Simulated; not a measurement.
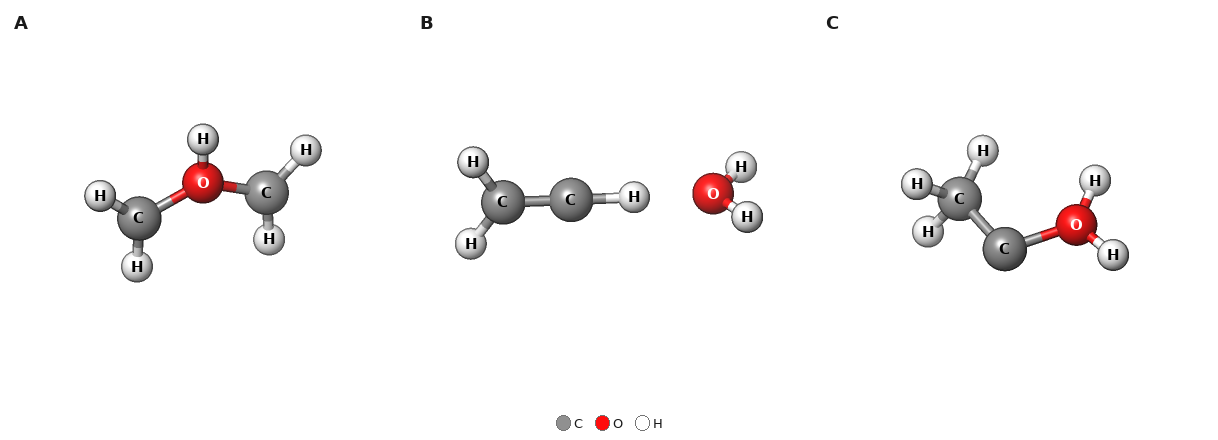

3 stationary structures of one formula. The species has charge +1 and is a spin singlet. Geometries: PBE-D4/def2-SVP. Electronic energies: PBE-D4/def2-SVP, without zero-point energy. No frequency run is at hand to confirm each as a minimum. Each is one conformer, not always the lowest.

> Rank them by energy, lowest first.

B is lowest; C lies 0.693 eV above it (Cs), A lies 1.780 eV above it.

Timing: 3 timed runs behind this (inputs of 8 atoms) took 5.5 to 17 s of wall time each, on 2 threads of Arm Neoverse V1. The hosts were shared, and the program was a development build.
